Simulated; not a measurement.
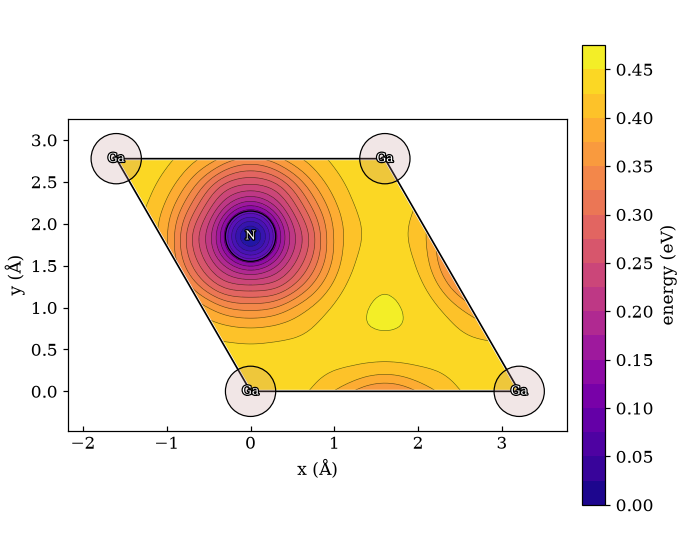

Si on a two-dimensional sheet of GaN of the honeycomb type (2 atoms of substrate and one adsorbate in a 1 × 1 cell). Si is moved over the surface cell; relaxed at each place: the height of the adsorbate's atoms; substrate rigid; the origin of the map has the adsorbate above Ga1. Places are given modulo a cell vector. The map is drawn in real space over the plane of the surface. Grid: 6 × 6 points; 10 points were computed and 26 follow by symmetry. All energies are given in eV relative to the lowest grid point. With one adsorbate in each 1 × 1 cell, its nearest image is 3.2 Å away, so neighbouring adsorbates interact. This map comes from DFT PBE+D3(BJ), scalar-relativistic, plane waves, PAW. Settings: cutoff 420 eV, k-mesh 9×9×1, gaussian smearing 0.05 eV, spin-polarised.

The picture shows filled contours, labelled circles for the atoms of the top layer, the outline of one cell of the plane. Between grid points the surface is interpolated.

The lowest grid point is at the top site over a surface N atom, (2/6, 4/6) of the cell vectors. It is the only kind of minimum in the scanned range. The highest grid point, a sixfold hollow (Ga–Ga–Ga–N–N–N), (4/6, 2/6) of the cell vectors, lies 0.453 eV above the lowest. On the interpolated surface the easiest way out of the lowest well to its copy in the next cell or period passes a barrier of about 0.44 eV. At the lowest point the adsorbate has 1 N at 2.17 Å as nearest neighbours, at the highest 3 Ga at 3.83 Å and 3 N at 3.83 Å. Its relaxed height above the top atom is 2.17 Å at the lowest and 3.35 Å at the highest point.

Si is replaced by Cl; all else is set up alike.

What will the new map look like?

The minimum (interpolated where it lies between grid points) moves from the top site over a surface N atom, (2/6, 4/6) of the cell vectors to the top site over a surface Ga atom, (0/6, 0/6) of the cell vectors. The highest place moves from a sixfold hollow (Ga–Ga–Ga–N–N–N), (4/6, 2/6) of the cell vectors to the top site over a surface N atom, (2/6, 4/6) of the cell vectors. The span from the lowest to the highest grid point shrinks from 0.453 to 0.193 eV. The easiest pass out of the lowest well goes from about 0.44 to about 0.15 eV on the interpolated surfaces. In the new map: at the lowest point the adsorbate has 1 Ga at 2.63 Å as nearest neighbours, at the highest 1 N at 3.17 Å. Its relaxed height above the top atom is 2.63 Å at the lowest and 3.17 Å at the highest point.

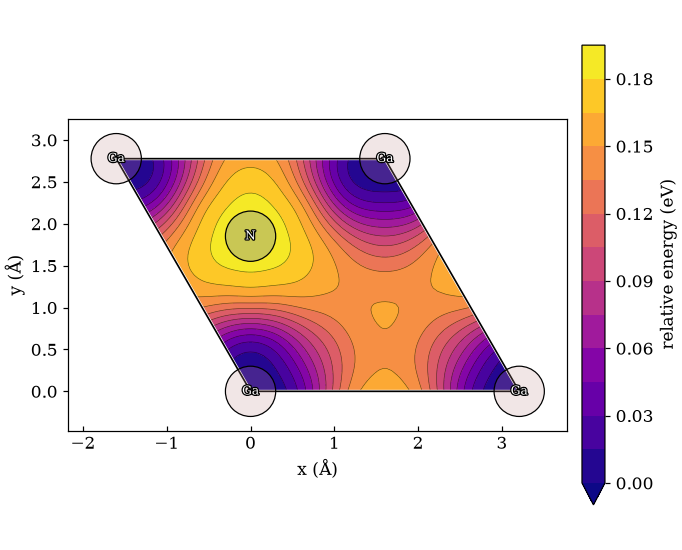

The map after the change, on a colour scale of its own. Drawn: filled contours, labelled circles for the atoms of the top layer, the outline of one cell of the plane. Between grid points the surface is interpolated.

PAW datasets: the set soft_1.

Timing: two timed runs behind this (inputs of 3 atoms) needed 13 min of wall time each, on one thread of Arm Neoverse V2. Launch command: `dft run input.yaml --threads 1 --pin off --max-ram 3072MiB --backend cpu --events-out ev --progress --plain --runs-dir out`. The hosts were shared, and the program was a development build.
